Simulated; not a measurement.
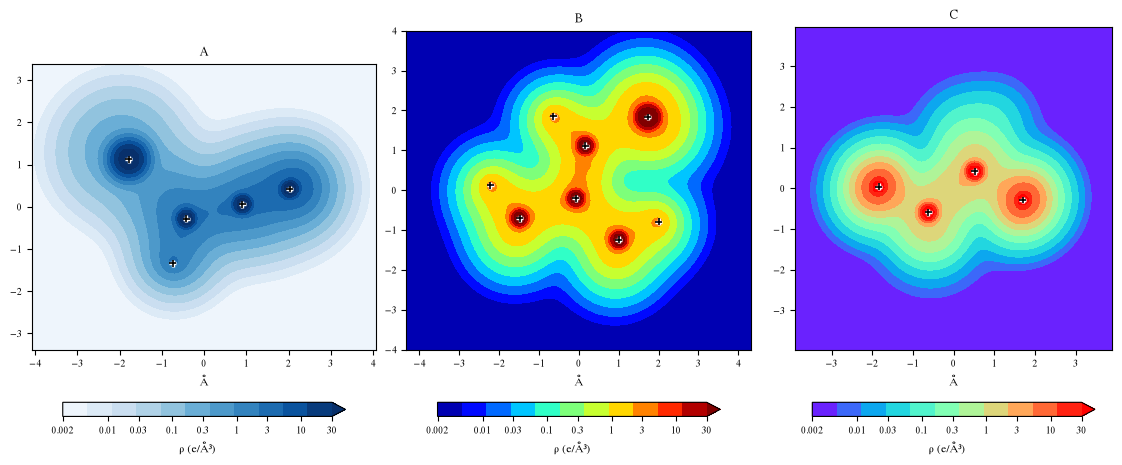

The electron density of 3 systems, each on a plane through atoms (crosses mark nuclei in the plane).

Method: isolated molecule in a Gaussian basis; Kohn-Sham density functional theory, functional PBE0.

System 1: C₂H₃F₃O (SMILES OC(F)(F)CF), the plane of atoms C1, C2 and F5. Geometry: PBE-D3(BJ)/def2-SVP.

```xyz
9

C    -1.7780   -1.3915    0.3658
C    -0.7386   -2.4424   -0.0075
F    -2.9861   -1.6702   -0.2247
F    -2.0015   -1.4993    1.7250
F    -0.5209   -2.4534   -1.3631
O    -1.3578   -0.1454    0.0325
H    -2.1065    0.4681    0.1766
H     0.2045   -2.2068    0.5307
H    -1.1185   -3.4305    0.3296
```

System 2: C₄H₇Cl (SMILES CC(C)=CCl), the plane of atoms Cl5, C4 and H12. Geometry: PBE0-D3(BJ)/def2-SVP.

```tsv
atom	x (Å)	y (Å)	z (Å)
C	-0.0657	0.9486	0.4014
C	0.2037	-0.2745	-0.4229
C	-0.9891	-1.0268	-0.9179
C	1.4694	-0.6313	-0.6741
Cl	1.9358	-2.0129	-1.6069
H	-0.6534	0.6917	1.2988
H	-0.6634	1.6791	-0.1696
H	0.8599	1.4433	0.7276
H	-1.6120	-1.3609	-0.0713
H	-0.7032	-1.9049	-1.5101
H	-1.6248	-0.3746	-1.5398
H	2.3246	-0.0641	-0.3006
```

System 3: C₂HAlN (charge +1, triplet), the molecular plane. Geometry: PBE0-D3(BJ)/def2-SVP.

```xyz
5

C    -1.4719   -0.7251   -0.3642
C    -1.0406   -1.2716   -1.5455
Al   -0.8583   -0.1349   -3.1314
N    -1.8472   -0.1940    0.6193
H    -0.7930   -2.3413   -1.6230
```

**Which map belongs to which system?**

Panel A is system 3, C₂HAlN: the plane holds C, Al, N and H. C–N (1.18 Å): ρ is about 3.5 e/Å³ halfway. Panel B is system 2, C₄H₇Cl: the plane holds C, Cl and H. C–C (1.34 Å): the density is about 2.3 e/Å³ at the midpoint. Panel C is system 1, C₂H₃F₃O: the plane holds C and F. C–F (1.37 Å): ρ at the midpoint is about 2.1 e/Å³, with its minimum of 1.6 e/Å³ about 0.5 Å from C.

Run times: 3 timed runs behind this (inputs of 5 to 12 atoms) took 7.5 to 17 s of wall time each, on 1 to 2 threads of Intel Xeon at 2.5 GHz (Skylake/Cascade Lake). Launch command of the longest: `dft run input.yaml --threads 2 --pin off --max-ram 4350MiB --events-out events.jsonl --progress --plain --runs-dir runs`. The hosts were shared, so the times are rough. The program was a development build.
